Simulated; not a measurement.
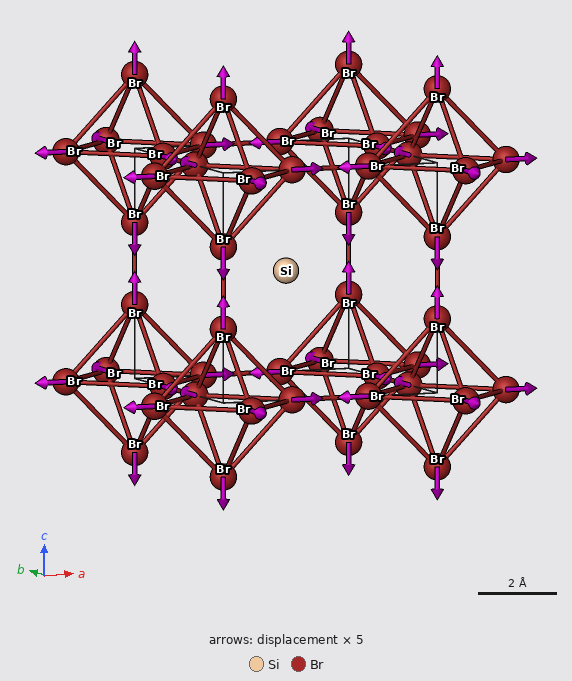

This is a relaxation of crystalline SiBr₆ (a generated structure, set up in Pm-3m) (coarse preliminary run). The starting structure is drawn; purple arrows show the displacements (the part carried along by the change of the cell is left out), magnified 5 times.

The picture is a ball-and-stick view of the cell of the calculation, seen slightly off an axis.

Theory: DFT PBE, scalar-relativistic, plane waves, PAW. (plane-wave cutoff 420 eV; k-point mesh 4 × 4 × 4; occupations gaussian; smearing width 0.1 eV; no spin polarisation; cell and atoms relaxed; force threshold 0.04 eV/Å; at most 70 steps)

**Which element moves most?**

Bromine: up to 0.18 Å, against 0.00 Å for silicon.

**What happened in the run?**

The largest moves relative to the cell, 0.18 Å, are those of Br atoms. Si stays in place. The volume changes by +109.2 %, with a = b = c 5.959 → 7.622 Å (+27.9 %). Among the contacts that change: Br–Br 2.707 → 3.712 Å, Br–Br 2.131 → 2.372 Å. Near contacts open: Br–Br (2.71 → 3.71 Å). The space group stays Pm-3m (No. 221). The energy falls by 1214 meV per atom in 9 accepted moves (11 points after the start). The largest force component goes from 0.84 to 0.038 eV/Å. The pressure goes from 25.46 to 0.11 GPa. The SCF was repeated twice at an unchanged geometry on a basis and grid sized afresh for the cell, which shifted the energy by 41.7 meV per atom at most. The run took 41 s on 1 thread of Intel(R) Xeon(R) 6975P-C (Granite Rapids) (shared host), peak memory 0.62 GiB.
